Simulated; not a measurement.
## Single-point calculation of Fe

System: Fe (slab, 6 atoms in the cell).
Method: DFT, PBE, plane waves, PAW, spin-polarised.

Some settings of this run were made unusual or wrong on purpose. Figures and captions count atoms from 1; the log counts them from 0 in places.

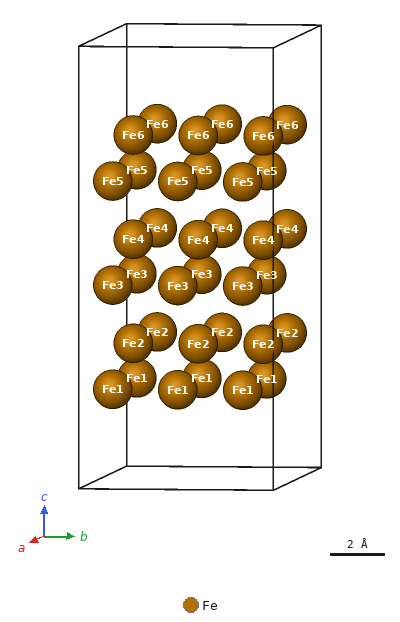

*The structure (spheres-only view of the 2 × 3 repeat of the cell, with the vacuum cut short, seen slightly off an axis; atoms are numbered from 1 in the order of the input).*

### Outcome

```csv
quantity,value
outcome,converged
electrons treated,96
free energy,−26904.2116 eV
Fermi energy,4.716 eV
net moment of the cell,23.74 μB
integrated absolute moment,23.76 μB
largest force (length of the vector),4.435 eV/Å
hardware,"3 threads of Intel Xeon (Granite Rapids), 32 GiB of memory available, shared host"
wall time,2.1 s (CPU time 5 s)
peak memory,0.39 GiB
```

A setting was made wrong on purpose: one k-point for a small cell (`kpoints.mp_grid.grid`). One point cannot sample the zone of a small cell. The program still converged, but the numbers can't be taken as results for the intended system. The electronic state found may not be the lowest one. Warnings of the run: another magnetic order may lie lower; the state was not tested for a lower one.

### Input
```yaml
crystal:
  lattice:
    - [2.4520238885, 0.0, 0.0]
    - [-0.8173412962, 2.3117902923, 0.0]
    - [0.0, 0.0, 26.0103]
  atoms:
    - { symbol: Fe, position: [0.25, 0.25, 0.3079195645], spin: 2.5 }
    - { symbol: Fe, position: [0.75, 0.75, 0.384562883], spin: 2.5 }
    - { symbol: Fe, position: [0.25, 0.25, 0.4617939453], spin: 2.5 }
    - { symbol: Fe, position: [0.75, 0.75, 0.5382061838], spin: 2.5 }
    - { symbol: Fe, position: [0.25, 0.25, 0.615437108], spin: 2.5 }
    - { symbol: Fe, position: [0.75, 0.75, 0.6920803155], spin: 2.5 }
magnetization:
  spin_polarized: true
kpoints:
  mp_grid: { grid: [1, 1, 1] }
scf:
  occupations: { method: fermi_dirac, width: 0.1 }
  max_iter: 60
hamiltonian:
  xc: pbe
  pseudopotentials: { kind: paw }
output:
  forces: true
  stress: true
  eigenvalues: true
efield:
  axis: 3
  amplitude: 0.2
  dipole_correction: true
```

Command:
```bash
dft run input.yaml --threads 3 --pin off --max-ram 9216MiB --backend cpu --events-out ev --progress --plain --runs-dir out
```

### What the program printed
```
Engine: dft, x86_64-unknown-linux-gnu
Pseudopotentials: kind: paw
Pseudopotential: Fe, paw, valence charge 16, recommended cutoff 420 eV (normal), Fe.paw
Functional definition: PBE
  parameter kappa = 0.804
  parameter beta = 0.06672455060314922
  exchange = pbe_x(kappa = kappa, mu = beta*pi^2/3)
  correlation = pbe_c(beta = beta)
Crystal: 6 atoms, lattice volume = 147.441 Å³
Basis set: ecut = 420 eV, 2857 PW (Γ), exchange–correlation on 36×36×360 points (8 copies of the dense FFT grid, shifted against one another)
Bands: 67, of which v1, the nominal top of the filled ones, is band 48 counted from 1 (47 counted from 0)
Symmetry: 4 space group operations
k-points: 1
Non-local potential: Fe, projectors of the file, l = 0: 3, l = 1: 2, l = 2: 3, l = 3: 1
PAW form: soft (Blöchl's): semilocal exchange-correlation on the pseudo side does not see the compensation charge
PAW one-centre angular grid: Fe, 590 points (default); XC on 64 Gauss nodes
Initial density: superposition of atomic densities (neutral atoms: chi_scale 0, normalization atom, screened)
Starting moments: Σ|m| = 15 μB on 6 of 6 sites
Initial wavefunctions: pseudopotential atomic-orbital guess
Functional: x = pbe(κ = 0.804, μ = 0.2195149727645171), c = pbe(β = 0.06672455060314922)
SCF iter   1: F=—  HF=-26905.210171 eV  |F-HF|=—  |Δ(HF+E_count)|=         —  Δρ=1.32e-1 (↑1.01e-1 ↓1.32e-1)  dr2=2.99e1  dr2_m=1.76e1  M=22.003 μB ∫|m|=22.043 μB  β_m=0.64  ethr=3.10e-3  p=0.083 e·Å  D=1.01e-1 V/Å  ΔV_dip=-2.64 eV  dr2_dipole=7.99e-5  V_vac-E_F(+/−)=9.34/7.44 eV  ⟨swp⟩=6.0  Hψ=489  notcnv=0
Mixer restart at iter 1: flushing history
efield: sawtooth ramp at fractional position 0.9500 (placed from the atoms, in the widest stretch of the axis that holds none; the zero of the levels goes with the place), width 0.1000; the density the first Hamiltonian is built on has a dipole p = 0.083 e·Å; the dipole correction subtracts the counter field D = 1.01e-1 V/Å, which shifts the + side's vacuum level by -2.64 eV against the − side's; the planar-averaged density in the ramp window peaks in size at 1.4e-5 e/Å³
preconditioner: auto → LDOS  [metal: Δε(μ)=0.097 eV  Ē_g=7.069 eV  σ=0.100 eV  W_gap=0.24  n_scr=20 (ndim 8)  ℏωp=21.2 eV  f_vac=0.484  D(μ)=8.52/eV (n_scr^D=100)]
spin=Collinear: LDOS preconditioning applied to the charge; magnetization (m = ρ↑ − ρ↓) channel mixes plain (no charge-response kernel on spin).
SCF iter   2: F=—  HF=-26903.967093 eV  |F-HF|=—  |Δ(HF+E_count)|=    1.24e0  Δρ=6.53e-2 (↑5.25e-2 ↓6.53e-2)  dr2=4.64e0  dr2_m=4.35e0  M=24.066 μB ∫|m|=24.076 μB  β_m=0.44  ethr=3.10e-3  p=0.108 e·Å  D=1.32e-1 V/Å  ΔV_dip=-3.43 eV  dr2_dipole=2.25e0  V_vac-E_F(+/−)=7.01/5.91 eV  ⟨swp⟩=3.0  Hψ=239  notcnv=0  defer=4
density mixer auto → msr1: a metal under ldos (density of states about μ 3.69 of a free-electron gas's, 20 screened modes)
SCF iter   3: F=—  HF=-26903.723515 eV  |F-HF|=—  |Δ(HF+E_count)|=   2.44e-1  Δρ=3.48e-2 (↑3.19e-2 ↓3.48e-2)  dr2=5.32e-1  dr2_m=1.35e0  M=23.633 μB ∫|m|=23.648 μB  β_m=0.69  ethr=3.10e-3  p=0.098 e·Å  D=1.20e-1 V/Å  ΔV_dip=-3.11 eV  dr2_dipole=1.47e-2  V_vac-E_F(+/−)=7.44/6.02 eV  ⟨swp⟩=2.5  Hψ=176  notcnv=0  defer=4
SCF iter   4: F=—  HF=-26904.210065 eV  |F-HF|=—  |Δ(HF+E_count)|=   4.87e-1  Δρ=1.41e-2 (↑7.21e-3 ↓1.41e-2)  dr2=1.75e0  dr2_m=8.40e-2  M=24.038 μB ∫|m|=24.057 μB  β_m=0.72  ethr=5.54e-4  p=0.101 e·Å  D=1.24e-1 V/Å  ΔV_dip=-3.22 eV  dr2_dipole=8.71e-1  V_vac-E_F(+/−)=7.37/6.05 eV  ⟨swp⟩=3.0  Hψ=287  notcnv=0  defer=4
SCF iter   5: F=—  HF=-26904.206517 eV  |F-HF|=—  |Δ(HF+E_count)|=   3.55e-3  Δρ=7.00e-3 (↑5.27e-3 ↓7.00e-3)  dr2=2.30e-1  dr2_m=2.44e-2  M=23.773 μB ∫|m|=23.796 μB  β_m=0.68  ethr=5.54e-4  p=0.092 e·Å  D=1.13e-1 V/Å  ΔV_dip=-2.93 eV  dr2_dipole=6.16e-4  V_vac-E_F(+/−)=7.78/6.17 eV  ⟨swp⟩=3.0  Hψ=239  notcnv=0  defer=8
SCF iter   6: F=—  HF=-26904.198781 eV  |F-HF|=—  |Δ(HF+E_count)|=   7.74e-3  Δρ=2.98e-3 (↑2.58e-3 ↓2.98e-3)  dr2=1.36e-2  dr2_m=6.70e-3  M=23.728 μB ∫|m|=23.752 μB  β_m=0.81  ethr=2.39e-4  p=0.090 e·Å  D=1.10e-1 V/Å  ΔV_dip=-2.87 eV  dr2_dipole=1.73e-4  V_vac-E_F(+/−)=7.96/6.29 eV  ⟨swp⟩=2.0  Hψ=204  notcnv=0  defer=8
SCF iter   7: F=—  HF=-26904.210937 eV  |F-HF|=—  |Δ(HF+E_count)|=   1.22e-2  Δρ=1.88e-3 (↑1.27e-3 ↓1.88e-3)  dr2=3.24e-2  dr2_m=9.68e-4  M=23.702 μB ∫|m|=23.728 μB  β_m=0.81  ethr=1.42e-5  p=0.088 e·Å  D=1.08e-1 V/Å  ΔV_dip=-2.80 eV  dr2_dipole=2.37e-2  V_vac-E_F(+/−)=8.09/6.35 eV  ⟨swp⟩=3.0  Hψ=303  notcnv=0  defer=8
SCF iter   8: F=—  HF=-26904.211684 eV  |F-HF|=—  |Δ(HF+E_count)|=   7.48e-4  Δρ=1.47e-3 (↑7.61e-4 ↓1.47e-3)  dr2=1.40e-2  dr2_m=7.03e-4  M=23.693 μB ∫|m|=23.719 μB  β_m=0.70  ethr=1.42e-5  p=0.088 e·Å  D=1.08e-1 V/Å  ΔV_dip=-2.81 eV  dr2_dipole=1.05e-2  V_vac-E_F(+/−)=8.11/6.38 eV  ⟨swp⟩=2.5  Hψ=241  notcnv=0  defer=8
SCF iter   9: F=—  HF=-26904.211211 eV  |F-HF|=—  |Δ(HF+E_count)|=   4.73e-4  Δρ=4.90e-4 (↑3.01e-4 ↓4.90e-4)  dr2=8.80e-4  dr2_m=1.25e-4  M=23.729 μB ∫|m|=23.756 μB  β_m=0.82  ethr=1.42e-5  p=0.089 e·Å  D=1.09e-1 V/Å  ΔV_dip=-2.83 eV  dr2_dipole=7.58e-4  V_vac-E_F(+/−)=8.10/6.39 eV  ⟨swp⟩=2.0  Hψ=168  notcnv=0  defer=8
SCF iter  10: F=—  HF=-26904.211517 eV  |F-HF|=—  |Δ(HF+E_count)|=   3.06e-4  Δρ=2.79e-4 (↑2.29e-4 ↓2.79e-4)  dr2=1.99e-3  dr2_m=3.31e-5  M=23.734 μB ∫|m|=23.760 μB  β_m=0.82  ethr=9.16e-7  p=0.090 e·Å  D=1.10e-1 V/Å  ΔV_dip=-2.86 eV  dr2_dipole=1.52e-3  V_vac-E_F(+/−)=8.09/6.41 eV  ⟨swp⟩=3.0  Hψ=282  notcnv=0  defer=8
SCF iter  11: F=—  HF=-26904.211535 eV  |F-HF|=—  |Δ(HF+E_count)|=   1.78e-5  Δρ=2.38e-4 (↑1.20e-4 ↓2.38e-4)  dr2=3.22e-4  dr2_m=2.59e-5  M=23.737 μB ∫|m|=23.763 μB  β_m=0.91  ethr=9.16e-7  p=0.090 e·Å  D=1.10e-1 V/Å  ΔV_dip=-2.86 eV  dr2_dipole=2.19e-4  V_vac-E_F(+/−)=8.10/6.42 eV  ⟨swp⟩=1.5  Hψ=136  notcnv=0  defer=8
SCF iter  12: F=—  HF=-26904.211570 eV  |F-HF|=—  |Δ(HF+E_count)|=   3.51e-5  Δρ=1.34e-4 (↑8.77e-5 ↓1.34e-4)  dr2=1.97e-4  dr2_m=3.74e-6  M=23.733 μB ∫|m|=23.760 μB  β_m=0.77  ethr=3.35e-7  p=0.090 e·Å  D=1.10e-1 V/Å  ΔV_dip=-2.86 eV  dr2_dipole=4.28e-5  V_vac-E_F(+/−)=8.10/6.42 eV  ⟨swp⟩=2.0  Hψ=180  notcnv=0  defer=8
SCF iter  13: F=—  HF=-26904.211565 eV  |F-HF|=—  |Δ(HF+E_count)|=   5.19e-6  Δρ=5.98e-5 (↑3.07e-5 ↓5.98e-5)  dr2=1.43e-5  dr2_m=1.18e-6  M=23.736 μB ∫|m|=23.763 μB  β_m=0.70  ethr=2.06e-7  p=0.090 e·Å  D=1.10e-1 V/Å  ΔV_dip=-2.86 eV  dr2_dipole=3.67e-6  V_vac-E_F(+/−)=8.10/6.42 eV  ⟨swp⟩=2.0  Hψ=150  notcnv=0  defer=8
SCF iter  14: F=—  HF=-26904.211565 eV  |F-HF|=—  |Δ(HF+E_count)|=   2.46e-7  Δρ=3.45e-5 (↑2.95e-5 ↓3.45e-5)  dr2=1.06e-5  dr2_m=5.78e-7  M=23.735 μB ∫|m|=23.762 μB  β_m=0.61  ethr=1.49e-8  p=0.090 e·Å  D=1.10e-1 V/Å  ΔV_dip=-2.86 eV  dr2_dipole=8.09e-6  V_vac-E_F(+/−)=8.10/6.42 eV  ⟨swp⟩=3.0  Hψ=246  notcnv=0  defer=8
SCF iter  15: F=—  HF=-26904.211566 eV  |F-HF|=—  |Δ(HF+E_count)|=   3.14e-7  Δρ=1.65e-5 (↑1.34e-5 ↓1.65e-5)  dr2=3.97e-6  dr2_m=1.59e-7  M=23.736 μB ∫|m|=23.763 μB  β_m=0.80  ethr=1.11e-8  p=0.090 e·Å  D=1.10e-1 V/Å  ΔV_dip=-2.86 eV  dr2_dipole=3.26e-6  V_vac-E_F(+/−)=8.10/6.42 eV  ⟨swp⟩=1.0  Hψ=134  notcnv=0  defer=8
SCF iter  16: F=—  HF=-26904.211566 eV  |F-HF|=—  |Δ(HF+E_count)|=   1.65e-7  Δρ=8.70e-6 (↑4.23e-6 ↓8.70e-6)  dr2=1.31e-6  dr2_m=2.67e-8  M=23.736 μB ∫|m|=23.763 μB  β_m=0.72  ethr=4.13e-9  p=0.090 e·Å  D=1.10e-1 V/Å  ΔV_dip=-2.86 eV  dr2_dipole=9.61e-7  V_vac-E_F(+/−)=8.10/6.42 eV  ⟨swp⟩=2.0  Hψ=163  notcnv=0  defer=8
SCF iter  17: F=—  HF=-26904.211566 eV  |F-HF|=—  |Δ(HF+E_count)|=   5.51e-8  Δρ=5.32e-6 (↑2.99e-6 ↓5.32e-6)  dr2=2.07e-7  dr2_m=8.24e-9  M=23.736 μB ∫|m|=23.763 μB  β_m=0.68  ethr=1.36e-9  p=0.090 e·Å  D=1.10e-1 V/Å  ΔV_dip=-2.86 eV  dr2_dipole=1.22e-7  V_vac-E_F(+/−)=8.10/6.42 eV  ⟨swp⟩=1.5  Hψ=135  notcnv=0  defer=8
SCF iter  18: F=—  HF=-26904.211566 eV  |F-HF|=—  |Δ(HF+E_count)|=   9.14e-9  Δρ=2.17e-6 (↑1.56e-6 ↓2.17e-6)  dr2=3.98e-8  dr2_m=2.60e-9  M=23.736 μB ∫|m|=23.763 μB  β_m=0.69  ethr=2.15e-10  p=0.090 e·Å  D=1.10e-1 V/Å  ΔV_dip=-2.86 eV  dr2_dipole=2.45e-8  V_vac-E_F(+/−)=8.10/6.42 eV  ⟨swp⟩=2.0  Hψ=176  notcnv=0  defer=8
SCF iter  19: F=-26904.211566 eV  HF=-26904.211566 eV  |F-HF|=1.25e-8  |Δ(HF+E_count)|=   1.09e-8  Δρ=2.06e-6 (↑8.58e-7 ↓2.06e-6)  dr2=1.68e-8  dr2_m=1.66e-9  M=23.736 μB ∫|m|=23.763 μB  ethr=4.15e-11  p=0.090 e·Å  D=1.10e-1 V/Å  ΔV_dip=-2.86 eV  dr2_dipole=2.57e-9  V_vac-E_F(+/−)=8.10/6.42 eV  ⟨swp⟩=11.5  Hψ=685  notcnv=0
SCF 1 converged in 19 iterations: F = -26904.211566 eV  dr2 = 1.68e-8
  greatest PAW one-centre occupation: 1.004 electrons in one spin orbital (limit 2), on the Fe atom at site 2 (counted from 0), in its partial waves of l = 1
```

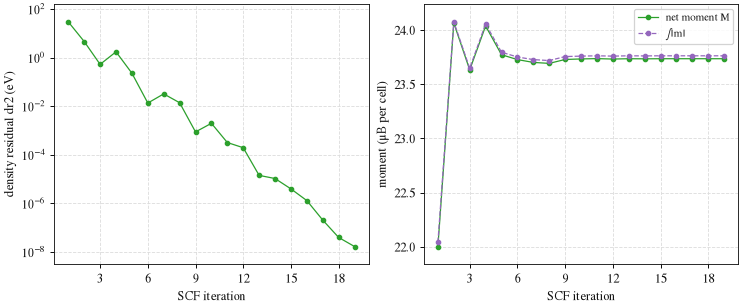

*Convergence of the self-consistent field: density residual dr2 and magnetic moment against the SCF iteration.*

The residual falls unevenly and jumps up by a factor of two or more 3 times on the way down. The net moment goes from 22.0 to 23.7 μB per cell.

```
WARN: an SCF from antiferromagnetic starting moments (-3.81, 3.71, -3.68, 3.68, -3.70, 3.80 Bohr magnetons, atom by atom) was not made, by what the run has read of turns of its moments that order reads lower: the deck asks for what bars it, or types moments that do (magnetization.spin_polarized, in the input reference, names some of the keys), or the run goes by scf.lower_state_search: light, the default, which as a rule tries one only behind a close that has lost an order of both signs, or on which an open d or half-filled 4f shell of a PAW file has lost a moment that was set nearer to Hund's than to what is left; or, under a Hubbard U, one that names an f shell that the input leaves bare beside given moments, or a larger moment for a shell of low spin that is given one. standard, with a start from the atoms, tries one behind each close (in a relaxation, ahead of its steps or at their end). To set out from that order, type those moments (crystal.atoms[].spin; where shells were raised to Hund's moment, beside crystal.symmetry.detect: false) under scf.lower_state_search: light. The bands of the close that named these starting moments, or of the one ahead of a search that led to it (under cold or Methfessel-Paxton smearing those of the Gaussian ahead of it) read a cost of -992.40 meV for the turn to them, carried on from a small turn (-992.40 by the pairs of d shells alone)
SCF converged after 19 iterations
Magnetization: 23.7362 μB (59.8681 up, 36.1319 down)
Absolute magnetization: 23.7630 μB (∫|ρ↑−ρ↓|, with the PAW one-centre terms)
Spin contamination: 0.0378 ħ² per cell (⟨S²⟩ above its minimum at these occupations)
Per-site moments (μB) at R_I (Å): [(3.755832457413356, 1.0085810798800052), (3.6254109792781026, 1.0085810798800052), (3.599971205918285, 1.0065606466922457), (3.5983921751276506, 1.0065606466922457), (3.6195335718648898, 1.0085801088671384), (3.742594058403778, 1.0085801088671384)]
Free energy (F): -26904.211566 eV
Harris-Foulkes:  -26904.211566 eV  (|F-HF|=1.25e-8)
Internal energy: -26903.814604 eV  (E = F + TS)
E sigma→0 (E₀):  -26904.013085 eV
Entropy (-TS):   -0.396962 eV (-66.160 meV/atom)
Fermi energy:    4.715962 eV
Dipole field:    D = 0.109973 V/Å  (p = 0.089608 e·Å, saw-weighted, corrected)
Work function:   not extracted (applied field tilts the vacuum); planar V_es + V_field profile in the machine report
Levels:          The Fermi level and band energies are counted from a zero that moves with the ramp; work functions are not
--- Per-component energies (eV) ---
  E_band       = -2601.498714
  E_kinetic    = 2072.666931
  E_local      = -200705.396179  (includes V_loc(G=0)·N_el)
  E_nonlocal   = 1367.977346
  E_hartree    = 98724.040221
  E_xc         = -705.394528
  E_vxc        = -907.979819  (∫ρ·V_xc dr)
  E_paw        = -8245.966781  (= ΣΔE_a)
  E_vpaw       = -1876.883220  (= ΣTr[D̂ρ^β])
  E_aug_tail   = 0.005298  (compensation charges beyond the density's cutoff)
  E_efield     = -0.012994  (sawtooth field / dipole correction)
  E_vefield    = -0.008054  (∫n·V_field dr)
  E_ewald      = 80588.266083
  E_smearing   = -0.396962  (= −TS)
  E_closure    = -0.000000  (closes the sum)
  Σ components = -26904.211566   (vs F -26904.211566, Δ=0.00e0)
--- Forces (eV/Å), atoms counted from 1 ---
  atom   1  Fe    -0.00000000     0.00000000    -4.43450845
  atom   2  Fe    -0.00000000    -0.00000000    -0.61685086
  atom   3  Fe     0.00000000    -0.00000000     0.46828522
  atom   4  Fe    -0.00000000     0.00000000    -0.46992678
  atom   5  Fe     0.00000000     0.00000000     0.63678749
  atom   6  Fe     0.00000000    -0.00000000     4.41625418
  max |Σ_I F_I| component: 4.08e-5 eV/Å
--- Stress (GPa, compression-positive) ---
       -2.930732      16.781499       0.000000
       16.781499       8.935580       0.000000
        0.000000       0.000000      51.156184
  P = ⅓ Tr σ = 19.0537 GPa (190.537 kbar)
--- Band table (eV) ---
  k-point 0 ↑: bands = ["-83.8879", "-83.8679", "-83.8113", "-83.8008", "-83.6363", "-83.5928", "-50.4766", "-50.4553", "-50.2474", "-50.2219", "-50.0111", "-49.8123", "-49.5843", "-49.5755", "-49.5076", "-49.4950", "-49.4278", "-49.4249", "-49.4146", "-49.4078", "-49.4066", "-49.3554", "-49.3003", "-49.2997", "-3.9740", "-3.2455", "-2.1652", "-0.9316", "-0.4231", "-0.3770", "1.5408", "1.5762", "1.6977", "1.7672", "1.8291", "1.8576", "1.9498", "1.9816", "2.0311", "2.2385", "2.4221", "2.4318", "2.5880", "2.8419", "2.9833", "2.9924", "3.0800", "3.0803", "3.0820", "3.0839", "3.0932", "3.1561", "3.1781", "3.2417", "3.2749", "3.2826", "3.3307", "3.5811", "4.0729", "4.5751", "4.9807", "10.8813", "11.4227", "12.3087", "12.9491", "14.2834", "14.5397"]
  k-point 0 ↓: bands = ["-79.6586", "-79.6542", "-79.5574", "-79.5499", "-79.5153", "-79.4696", "-46.1252", "-46.1027", "-45.9145", "-45.8498", "-45.7844", "-45.6283", "-45.5513", "-45.5451", "-45.4326", "-45.4105", "-45.4071", "-45.3933", "-45.3852", "-45.3508", "-45.3063", "-45.2990", "-45.2945", "-45.2937", "-2.8975", "-2.2171", "-1.0758", "0.2604", "1.1876", "1.4385", "3.6759", "3.8387", "4.1644", "4.5093", "4.5117", "4.7033", "4.7201", "4.9022", "4.9310", "4.9450", "5.1622", "5.8623", "6.2063", "6.5362", "6.7212", "6.8675", "7.4573", "7.4906", "7.4946", "7.5088", "7.5276", "7.6205", "7.6435", "7.6516", "7.7040", "7.7305", "7.7487", "7.7770", "7.8031", "8.2085", "8.7313", "11.6414", "12.4055", "12.9616", "14.0852", "15.4410", "15.5595"]
```
